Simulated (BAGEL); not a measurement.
# One shape, several levels: singlet CH3ClSi

Aim: a comparison of 6 runs (HF/STO-3G, HF/3-21G, B3LYP/6-31G*, B3LYP/def2-SVPD, PBE0/def2-SVPD, RI-MP2/def2-SVPD) of singlet CH3ClSi. 

The results are computed with BAGEL 1.2.2.

2 further runs of the same task are left out: 2 set aside as unsound or not needed.

### 1 The structure to begin with

CH3ClSi has 6 atoms, charge 0, and is taken as a singlet. As SMILES of the parent species, `[SiH3][C]Cl`. Geometry: relaxed at GFN2-xTB. That shape belongs to the parent species and isn't relaxed for this state.

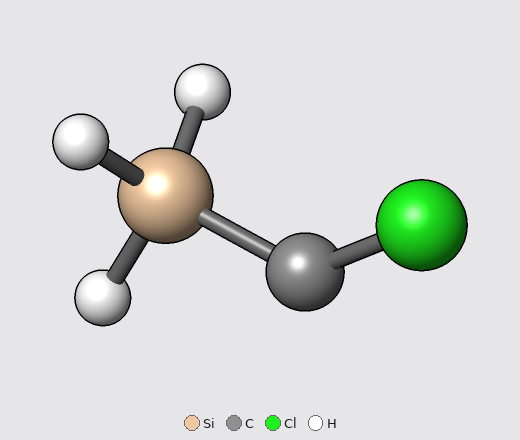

Viewed from a chosen angle; silicon light orange, carbon grey, chlorine green, hydrogen white.

### 2 A single-point energy at HF/STO-3G (density fitting with qzvpp-jkfit) (run 1)

job.json reads:

```json
{ "bagel" : [

{
  "title" : "molecule",
  "basis" : "sto-3g",
  "df_basis" : "qzvpp-jkfit",
  "angstrom" : true,
  "geometry" : [
    { "atom" : "Si", "xyz" : [   -0.109980,    0.539700,   -0.228010 ] },
    { "atom" : "C", "xyz" : [   -0.339680,   -1.137040,    0.492720 ] },
    { "atom" : "Cl", "xyz" : [    0.654920,   -2.337310,    0.982870 ] },
    { "atom" : "H", "xyz" : [    0.597870,    0.480370,   -1.515060 ] },
    { "atom" : "H", "xyz" : [   -1.467010,    1.044810,   -0.402360 ] },
    { "atom" : "H", "xyz" : [    0.663870,    1.409470,    0.669840 ] }
  ]
},
{ "title" : "hf" },
{ "title" : "print", "file" : "orbitals.molden", "orbitals" : true }

]}
```

On the command line:

```sh
$ BAGEL_NUM_THREADS=1 BAGEL job.json > job.out
```

What it wrote:

```text
* using 1 threads per process

  ===============================================================
  ===============================================================

  *** Geometry ***

  { "atom" : "Si", "xyz" : [     -0.207832,      1.019885,     -0.430876 ] },
  { "atom" : "C", "xyz" : [     -0.641902,     -2.148694,      0.931106 ] },
  { "atom" : "Cl", "xyz" : [      1.237619,     -4.416876,      1.857355 ] },
  { "atom" : "H", "xyz" : [      1.129811,      0.907768,     -2.863048 ] },
  { "atom" : "H", "xyz" : [     -2.772247,      1.974405,     -0.760350 ] },
  { "atom" : "H", "xyz" : [      1.254532,      2.663512,      1.265814 ] },

  Number of auxiliary basis functions:      385

  Since a DF basis is specified, we compute 2- and 3-index integrals:
    o Being stored without compression. Storage requirement is 0.002 GB

  Number of basis functions:       26
  Number of electrons      :       40

    * METHOD: MOLECULE                             0.08

  *** RHF ***

  === Nuclear Repulsion ===
   122.6451768644

      * DIIS with orbital gradients will be used.

  === RHF iteration (sto-3g) ===
      0       -779.11844273          0.00868174           0.01
      1       -779.14576824          0.00295350           0.01
      2       -779.14887746          0.00100089           0.01
[... 10 lines of this table left out ...]
     13       -779.15002938          0.00000000           0.01
    * SCF iteration converged.

    * Permanent dipole moment:
           (   -0.275645,    -0.729509,     0.319002) a.u.

    * METHOD: HF                                   0.18

    * METHOD: PRINT                                0.00

  ===============================================================
```

Run time: 0.4 s. Hardware: 1 thread of Arm Neoverse V2, shared host.

### 3 The energy at HF/3-21G (density fitting with qzvpp-jkfit) (run 2)

input.json reads:

```json
{ "bagel": [

{
  "title": "molecule",
  "basis": "3-21g",
  "df_basis": "qzvpp-jkfit",
  "angstrom": true,
  "geometry": [
    { "atom": "Si", "xyz": [      -0.109980,       0.539700,      -0.228010 ] },
    { "atom": "C", "xyz": [      -0.339680,      -1.137040,       0.492720 ] },
    { "atom": "Cl", "xyz": [       0.654920,      -2.337310,       0.982870 ] },
    { "atom": "H", "xyz": [       0.597870,       0.480370,      -1.515060 ] },
    { "atom": "H", "xyz": [      -1.467010,       1.044810,      -0.402360 ] },
    { "atom": "H", "xyz": [       0.663870,       1.409470,       0.669840 ] }
  ]
},

{ "title": "hf" },

{ "title": "print", "file": "orbitals.molden", "orbitals": true }

]}
```

On the command line:

```sh
$ BAGEL_NUM_THREADS=1 BAGEL input.json > input.out
```

What it wrote:

```text
* using 1 threads per process

  ===============================================================
  ===============================================================

  *** Geometry ***

  { "atom" : "Si", "xyz" : [     -0.207832,      1.019885,     -0.430876 ] },
  { "atom" : "C", "xyz" : [     -0.641902,     -2.148694,      0.931106 ] },
  { "atom" : "Cl", "xyz" : [      1.237619,     -4.416876,      1.857355 ] },
  { "atom" : "H", "xyz" : [      1.129811,      0.907768,     -2.863048 ] },
  { "atom" : "H", "xyz" : [     -2.772247,      1.974405,     -0.760350 ] },
  { "atom" : "H", "xyz" : [      1.254532,      2.663512,      1.265814 ] },

  Number of auxiliary basis functions:      385

  Since a DF basis is specified, we compute 2- and 3-index integrals:
    o Being stored without compression. Storage requirement is 0.005 GB

  Number of basis functions:       41
  Number of electrons      :       40

    * METHOD: MOLECULE                             0.08

  *** RHF ***

  === Nuclear Repulsion ===
   122.6451768644

      * DIIS with orbital gradients will be used.

  === RHF iteration (3-21g) ===
      0       -783.86401667          0.00917268           0.01
      1       -783.89358083          0.00338662           0.01
      2       -783.89774574          0.00148305           0.01
[... 13 lines of this table left out ...]
     16       -783.89908681          0.00000001           0.02
    * SCF iteration converged.

    * Permanent dipole moment:
           (   -0.555623,    -0.539738,     0.244680) a.u.

    * METHOD: HF                                   0.31

    * METHOD: PRINT                                0.00

  ===============================================================
```

Wall time 0.54 s (1 thread of Arm Neoverse V2, shared host).

Runs 3 to 5 aren't shown in full; the table further down has their settings and results.

### 4 The energy at RI-MP2/def2-SVPD (density fitting with qzvpp-jkfit) (run 6)

mp2.json reads:

```json
{ "bagel": [

{
  "title": "molecule",
  "basis": "def2-svpd.json",
  "df_basis": "qzvpp-jkfit",
  "angstrom": true,
  "geometry": [
    { "atom": "Si", "xyz": [   -0.109980,    0.539700,   -0.228010 ] },
    { "atom": "C", "xyz": [   -0.339680,   -1.137040,    0.492720 ] },
    { "atom": "Cl", "xyz": [    0.654920,   -2.337310,    0.982870 ] },
    { "atom": "H", "xyz": [    0.597870,    0.480370,   -1.515060 ] },
    { "atom": "H", "xyz": [   -1.467010,    1.044810,   -0.402360 ] },
    { "atom": "H", "xyz": [    0.663870,    1.409470,    0.669840 ] }
  ]
},
{
  "title": "hf",
  "charge": 0
},
{
  "title": "mp2",
  "charge": 0,
  "ncore": 11
}

]}
```

The basis set def2-SVPD is read from a file made from the Basis Set Exchange's data (not shown).

On the command line:

```sh
$ BAGEL_NUM_THREADS=1 BAGEL mp2.json > mp2.out
```

What it wrote:

```text
* using 1 threads per process

  ===============================================================
  ===============================================================

  *** Geometry ***

[... 30 lines left out ...]
    * SCF iteration converged.
[... 1 line left out ...]
    * Permanent dipole moment:
[... 2 lines left out ...]
    * METHOD: HF                                   0.83

  *** RHF ***

  === Nuclear Repulsion ===
   122.6451768644

      * DIIS with orbital gradients will be used.

  === RHF iteration (def2-svpd.json) ===
      0       -787.63665232          0.00000000           0.04
    * SCF iteration converged.

    * Permanent dipole moment:
           (   -0.391949,    -0.304323,     0.139825) a.u.

  === DF-MP2 calculation ===

    * freezing 11 orbitals
    * 3-index integral transformation done
    * assembly done

      MP2 correlation energy:   -0.3618412739      0.02

      MP2 total energy:       -787.9984935988

    * METHOD: MP2                                  0.11

  ===============================================================
```

Run time: 1.2 s. Hardware: 1 thread of Arm Neoverse V2, shared host; peak memory 0.11 GiB.

### 5 The series

```tsv
run	level	frozen core orbitals	energy (Eh)	dipole moment (D)	HOMO energy (eV)	LUMO energy (eV)	wall time
1	HF/STO-3G (density fitting with qzvpp-jkfit)	–	-779.150029	2.14	-6.28	5.66	0.4 s
2	HF/3-21G (density fitting with qzvpp-jkfit)	–	-783.899087	2.06	-8.71	0.96	0.54 s
3	B3LYP/6-31G* (density fitting with qzvpp-jkfit, spherical functions)	–	-789.431570	1.42	-5.09	-3.33	3 s
4	B3LYP/def2-SVPD (density fitting with qzvpp-jkfit)	–	-789.222502	1.26	-5.51	-3.70	5.4 s
5	PBE0/def2-SVPD (density fitting with qzvpp-jkfit)	–	-788.856745	1.27	-5.72	-3.54	5.1 s
6	RI-MP2/def2-SVPD (density fitting with qzvpp-jkfit)	11	-787.998494	–	–	–	1.2 s
```

### 6 Summary of results

| quantity | value |
| --- | --- |
| run 6: total energy | -787.99849 Eh |
| run 6: correlation energy (11 core orbitals frozen) | -361.8 mEh |

In words: Over runs 1, 2, 3, 4, 5 the dipole moment (its size) runs from 1.26 D (B3LYP/def2-SVPD) to 2.14 D (HF/STO-3G). The two ends differ in method and basis. Over runs 1, 2, 3, 4, 5 the HOMO–LUMO gap runs from 1.76 eV (B3LYP/6-31G*) to 11.94 eV (HF/STO-3G). Totals of different functionals can't be ranked against each other. In run 1 the basis is minimal, so the values are rough. All runs together took 16 s, the longest 5.4 s.
